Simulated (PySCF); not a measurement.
# C4H11NSi: what the fields show

```yaml
atoms:
  - { symbol: C, position_ang: [2.3770, -0.2514, 0.2217] }
  - { symbol: C, position_ang: [1.0968, 0.3943, 0.7277] }
  - { symbol: C, position_ang: [0.0984, -0.6129, 1.3188] }
  - { symbol: Si, position_ang: [-0.9929, -0.3300, -0.2243] }
  - { symbol: C, position_ang: [-2.7469, 0.3620, -0.0733] }
  - { symbol: N, position_ang: [0.2305, 0.8743, -0.3438] }
  - { symbol: H, position_ang: [2.1314, -1.0662, -0.4558] }
  - { symbol: H, position_ang: [2.9588, -0.6430, 1.0528] }
  - { symbol: H, position_ang: [2.9859, 0.4755, -0.3131] }
  - { symbol: H, position_ang: [1.3515, 1.2140, 1.4119] }
  - { symbol: H, position_ang: [-0.3161, -0.2845, 2.2667] }
  - { symbol: H, position_ang: [0.5204, -1.6031, 1.4542] }
  - { symbol: H, position_ang: [-0.9837, -1.4610, -1.1714] }
  - { symbol: H, position_ang: [-3.0759, 0.7669, -1.0243] }
  - { symbol: H, position_ang: [-3.4448, -0.4193, 0.2072] }
  - { symbol: H, position_ang: [-2.8111, 1.1534, 0.6662] }
  - { symbol: H, position_ang: [0.6137, 1.4429, -1.0815] }
```

Geometry: GFN2-xTB.

Level of theory: PySCF 2.14.0, B3LYP/def2-SVPD, SCF density, gas phase.

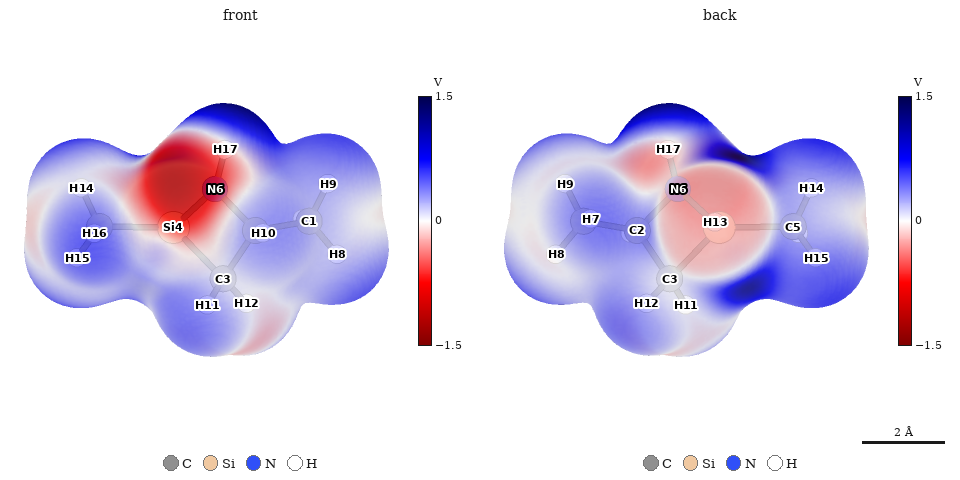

Figure 1. The molecular electrostatic potential painted on the density surface at 0.002 e/bohr³, seen from the front and from behind; red is negative and blue positive.

**Describe the electrostatic potential map.**

The most negative region (about −1.1 V) lies over N6, the most positive (about +1.3 V) over Si4 and H17. N6 is a likely acceptor of a hydrogen bond.

**What dipole moment does the calculation give?**

Its dipole moment is 0.29 D.

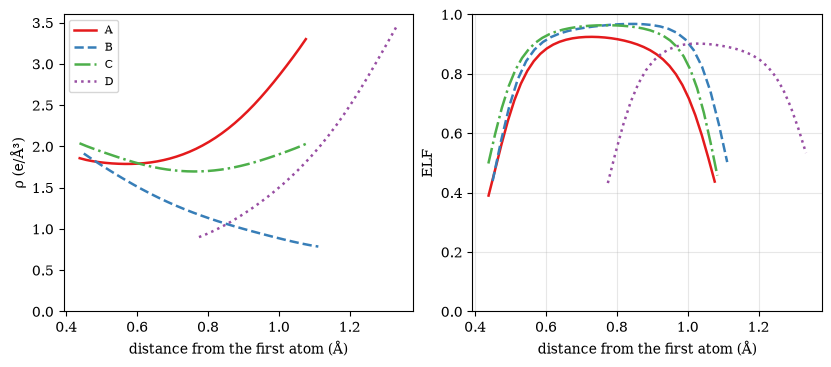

Figure 2. Electron density and ELF along straight lines between neighbouring atoms. The curves leave out the atomic cores.

**Which curve belongs to which contact (C–C, C–N, C–Si and Si–N)? The first atom named is at distance zero.**

Curve A: C–N (1.46 Å): the density is about 1.9 e/Å³ at the midpoint; the ELF peaks at about 0.90 between the atoms, as expected for localised, covalent bonding. Curve B: C–Si (1.89 Å): ρ at the midpoint is about 0.95 e/Å³; the ELF peaks at about 0.95 between the atoms, as expected for a covalent bond. Curve C: C–C (1.52 Å): the density is about 1.7 e/Å³ at the midpoint; the ELF peaks at about 0.95 between the atoms (localised, covalent bonding). Curve D: Si–N (1.72 Å): ρ at the midpoint is about 1.1 e/Å³; the ELF peaks at about 0.90 between the atoms; a shared but strongly polarised pair.

Run time: the TDDFT B3LYP/def2-SVPD run behind this (17 atoms in its input) took 70 s of wall time on one thread of Arm Neoverse N1, with a peak memory of 0.84 GiB. The host was shared, so the time is rough.
